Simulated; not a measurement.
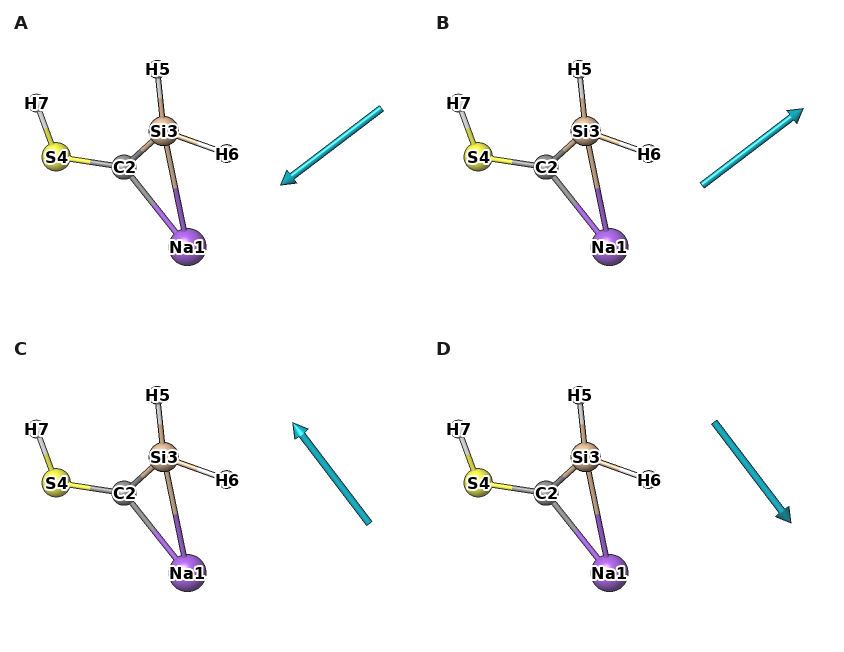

The same molecule four times, each with an arrow. The geometry was computed by an optimisation with PBE0-D4/def2-TZVP. No frequency run is at hand to confirm it as a minimum. Method: RKS PBE0-D4/def2-TZVP.

Which arrow points along the dipole moment, from the negative to the positive end?

Answer. D. The dipole moment is 6.68 D; it points from the side of H7 to the side of Na1 (the outermost atoms at the two ends).

The PBE0-D4/def2-TZVP run behind this (7 atoms in its input) took 92 s on 2 threads of AMD EPYC 9R45. The host was shared, so the time is rough. The program was a development build.
